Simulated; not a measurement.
# Atomic motion in the optical modes of ZnGaNO

ZnGaNO in the trigonal space group P3m1. Drawn are three of the zone-centre modes. The arrows give direction and relative size of each atom's displacement. Modes computed with PBEsol by linear response, at the computed lattice constants.

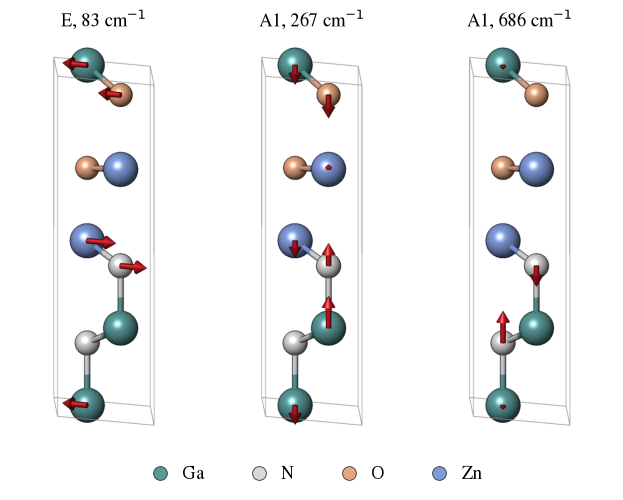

- The E mode at 83 cm⁻¹ is twofold, so the motion can also point elsewhere; in it Zn has 47 % of the kinetic energy.
- The A1 mode at 267 cm⁻¹: Ga has 73 % of the kinetic energy.
- The A1 mode at 686 cm⁻¹: N has 93 % of the kinetic energy.

This is a hypothetical crystal: its structure was drawn up for calculations, not measured.

The run (DFPT phonons, PBEsol, ZnGaNO, 8 atoms, k-mesh 12×12×4, cutoff 420 eV) took 5.7 min on 4 threads of Arm Neoverse V2, shared host.
